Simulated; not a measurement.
```xyz
7
charge 0, multiplicity 1
Cl   -2.1422   -1.3870    1.0839
B    -0.9240   -0.4654    0.2491
C     0.4725   -0.1822    0.5725
Al   -0.2957    0.6402   -1.2330
H     1.2072    0.4181   -0.0060
H     1.0005   -0.5351    1.4584
H     0.6816    1.5114   -2.1248
```

Describe the molecule in this file.

The molecule is CH₃AlBCl. The point group is Cs. All atoms lie on one plane.

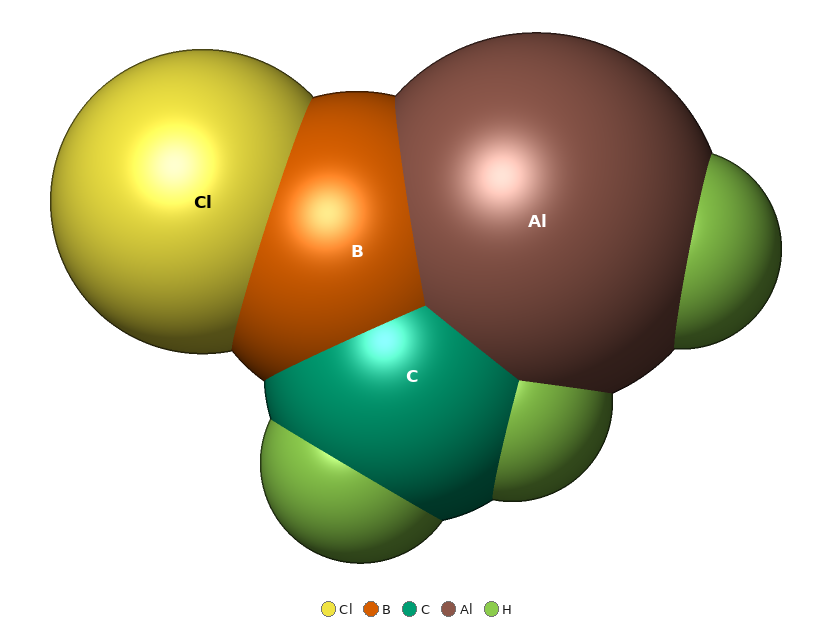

(Drawn from a calculation with the program.)

Cost: the r2SCAN-D4/def2-TZVPP run behind this (7 atoms in its input) needed 4.5 s of wall time on 2 threads of Arm Neoverse V1. The host was shared, so the time is rough. The program was a development build.
